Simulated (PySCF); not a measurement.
```xyz
2
charge 0, multiplicity 1
Cl   -0.8549    0.5627   -0.1733
Br    0.8991   -0.6529    0.1794
```

What structure does this define?

It has 2 atoms: 1 bromine and 1 chlorine (BrCl). As SMILES it reads `ClBr`. The point group is C∞v.

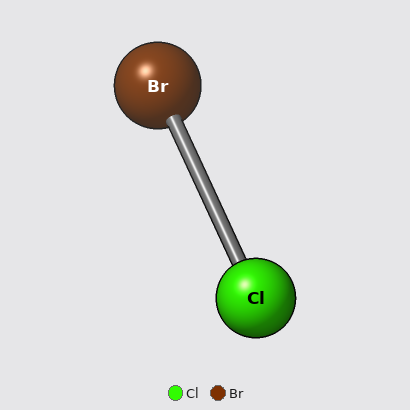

Figure made from data computed with PySCF.

Timing: the TDDFT PBE0/aug-cc-pVDZ run behind this (2 atoms in its input) took 1.6 s of wall time on one thread of Arm Neoverse V1, with a peak memory of 0.28 GiB. The host was shared with other jobs, which can slow a run.
